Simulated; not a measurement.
```sh
dft run in.yaml --threads 2 --pin off --events-out ev --progress --plain --max-ram 4352MiB
```

```yaml
crystal:
  periodic: [false, false, false]
  atoms:
    - {symbol: C, position_ang: [-0.668118, 2.450524, -0.417823]}
    - {symbol: Si, position_ang: [-0.229649, 0.842244, -0.143691]}
    - {symbol: C, position_ang: [0.198387, -0.726089, 0.125102]}
    - {symbol: Si, position_ang: [0.632230, -2.317737, 0.395489]}
    - {symbol: H, position_ang: [-0.127380, 3.061248, -1.128439]}
    - {symbol: H, position_ang: [-1.499105, 2.898441, 0.110613]}
    - {symbol: H, position_ang: [1.755915, -2.995917, -0.290829]}
    - {symbol: H, position_ang: [-0.062280, -3.212714, 1.349580]}
basis:
  gaussian: {orbitals: def2-TZVPP}
hamiltonian: {xc: {name: wB97M-V}}
```

Describe the molecule in this file.

It has 8 atoms: 2 carbon, 4 hydrogen and 2 silicon (C₂H₄Si₂). All atoms lie on one plane. Coordination: 1 C trigonal planar; 1 Si linear; 1 C linear; 1 Si trigonal planar.

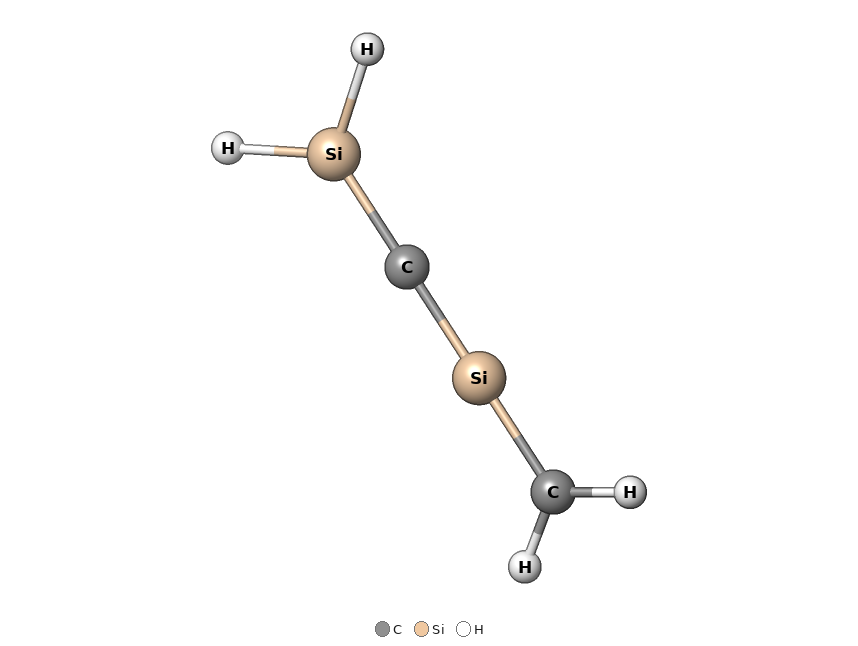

Run time: the wB97M-V/def2-TZVPP run behind this (8 atoms in its input) needed 10 s of wall time on 2 threads of Arm Neoverse V2. The host was shared with other jobs. The program was a development build.
